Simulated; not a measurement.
C3F6: single-point calculation

System: C3F6, multiplicity 2.
Method: UKS B3LYP5/def2-TZVP.

The geometry comes from this level: PBE0-D4/def2-TZVP.

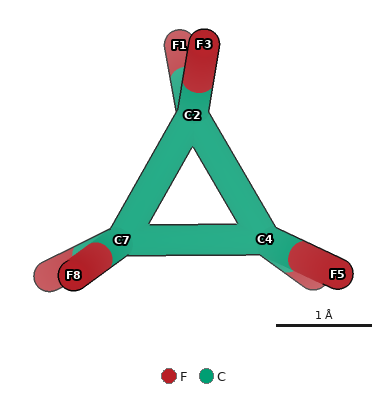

*The input geometry (stick view, seen on its broad side; atoms are numbered from 1 in the order of the input).*

Bond lengths as drawn: C–C 1.52 Å and C–F 1.32 Å.

**Input file**
```yaml
crystal:
  periodic: [false, false, false]
  atoms:
    - {symbol: F, position_ang: [1.954790, -0.172252, 0.085125]}
    - {symbol: C, position_ang: [0.724677, -0.356156, -0.370232]}
    - {symbol: F, position_ang: [0.696158, -1.130091, -1.444734]}
    - {symbol: C, position_ang: [-0.275084, 0.783234, -0.261067]}
    - {symbol: F, position_ang: [-1.143851, 0.966972, -1.243834]}
    - {symbol: F, position_ang: [0.114795, 1.924712, 0.286088]}
    - {symbol: C, position_ang: [-0.420098, -0.442509, 0.625601]}
    - {symbol: F, position_ang: [-1.410722, -1.289011, 0.388002]}
    - {symbol: F, position_ang: [-0.152164, -0.331199, 1.917951]}
basis:
  gaussian: {orbitals: def2-TZVP}
magnetization: {spin_polarized: true, initial_magnetization: 1}
hamiltonian: {xc: {name: B3LYP5}}
accuracy: high
output: {forces: true}
```

Hardware: 4 threads of Intel Xeon @ 2.90GHz, 31 GiB of memory available, shared host.

Launch command:
```bash
dft run in.yaml --threads 4 --pin off --events-out ev --progress --plain --max-ram 11315MiB
```

**What the program printed**
```
Error: a molecule whose nuclei and cores have a total charge of 72 cannot have a net charge of 0 together with 1 unpaired electrons
```

**What the run reported**

- outcome: refused by the program

**Diagnosis**

The input was spoiled on purpose: the charge and multiplicity don't fit the number of electrons. The program refused the input: “a molecule whose nuclei and cores have a total charge of 72 cannot have a net charge of 0 together with 1 unpaired electrons”

Time and hardware: the run behind this (9 atoms in its input) lasted 0.05 s of wall time on 4 threads of Intel Xeon Platinum 8375C. The machine was shared with other jobs. The program was a development build.
